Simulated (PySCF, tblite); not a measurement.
# C7H9ClNP: geometry, infrared bands and NMR shifts

Wanted: the infrared bands and NMR shifts of C7H9ClNP (`CN(C)c1ccc(Cl)cp1`), by calculation.

Computed with tblite 0.8.0 and PySCF 2.14.0, with density-fitted response routines of our own, on a single molecule in the gas phase. Atoms count from 0, in the outputs and in this text.

## Step 1: Starting geometry

19 atoms, charge 0, multiplicity 1; geometry from: force field or distance geometry start.

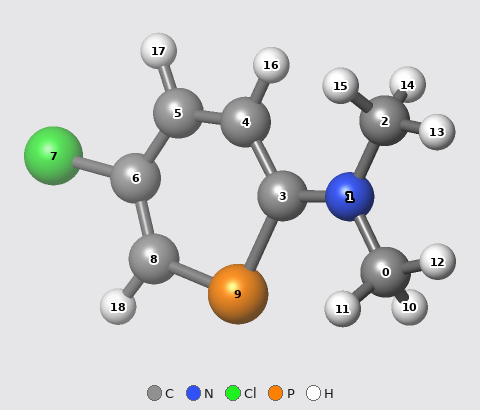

The starting geometry (carbon grey, nitrogen blue, chlorine green, phosphorus orange, hydrogen white), atoms numbered.

## Step 2: Optimising the geometry with GFN2-xTB

Job settings and geometry (Å):

```
{"job": {"kind": "relax", "xc": "GFN2-xTB", "basis": "xTB"}, "charge": 0, "multiplicity": 1}
C     -2.264900     1.251000    -0.210500
N     -1.439200     0.084500     0.002100
C     -2.099600    -1.200900     0.205200
C     -0.048800     0.176900     0.033100
C      0.784700    -0.959500     0.262700
C      2.193400    -1.000500     0.305100
C      3.020500     0.122700     0.144900
Cl     4.740000    -0.112200     0.247300
C      2.556700     1.400700    -0.078100
P      0.774100     1.837800    -0.203900
H     -2.075000     1.703600    -1.188900
H     -2.132600     1.995200     0.582700
H     -3.344300     1.000200    -0.191600
H     -3.194500    -1.100000     0.147800
H     -1.823300    -1.902300    -0.575700
H     -1.879500    -1.617500     1.198400
H      0.308100    -1.923800     0.403700
H      2.663100    -1.975800     0.483500
H      3.251300     2.229100    -0.186900
```

On the command line:

```bash
> OMP_NUM_THREADS=1 python probes_run.py task.json out
```

The driver reads the jobs from task.json and runs them one after another.

**Question.** This job is followed by: GFN2-xTB harmonic vibrations, gas phase; GIAO PBE0/pcSseg-1 NMR shielding, non-relativistic, gas phase. Predict these results of the whole session: strongest single infrared mode (GFN2-xTB); zero-point energy (GFN2-xTB); ¹³C shifts against TMS (PBE0/pcSseg-1, means over atoms taken as alike); ¹H shifts against TMS (PBE0/pcSseg-1, means over atoms taken as alike); ¹⁵N shifts against NH3 (PBE0/pcSseg-1); ³⁵Cl shifts against HCl (PBE0/pcSseg-1); ³¹P shifts against H3PO4 (PBE0/pcSseg-1); surface potential, least and greatest.

The runs gave:

```
                                                               quantity                                        value
                              strongest single infrared mode (GFN2-xTB)                        1400 cm⁻¹, 188 km/mol
                                           zero-point energy (GFN2-xTB)                                89.6 kcal/mol
¹³C shifts against TMS (PBE0/pcSseg-1, means over atoms taken as alike)  179.6, 160.0, 137.6, 136.7, 117.8, 44.6 ppm
 ¹H shifts against TMS (PBE0/pcSseg-1, means over atoms taken as alike)                   8.77, 7.56, 6.87, 3.26 ppm
                                 ¹⁵N shifts against NH3 (PBE0/pcSseg-1)                                     91.5 ppm
                                ³⁵Cl shifts against HCl (PBE0/pcSseg-1)                                      258 ppm
                               ³¹P shifts against H3PO4 (PBE0/pcSseg-1)                                    143.0 ppm
                                  surface potential, least and greatest                           -0.77 V and 1.31 V
```

What this shows: Relaxing lowered the energy by 0.466 eV in 34 steps; the close pair that moved most is C8–P9, from 1.840 to 1.730 Å. No mode is imaginary among the 51: a minimum at this level. The strongest single mode, at 1400 cm⁻¹, has its largest shares on H12, C3, C6 and H11 (the list is cut at 4 atoms). GFN2-xTB is a fitted tight-binding method: band positions and strengths are rough. Its intensities can rank the bands wrongly. NICS(1)zz of -23 ppm above the planar ring from C3 marks a diatropic (aromatic) ring current. At PBE0/pcSseg-1, counted by nearest atom on the grid, the HOMO lies on N1 27 %; P9 20 %, the LUMO on P9 31 %; C5, C8 about 17 % each.

Wall time with 19 atoms in the input: PBE0/pcSseg-1 NMR shielding in PySCF, 73 s, on one thread of Arm Neoverse V1. The hosts were shared, so the times are rough.
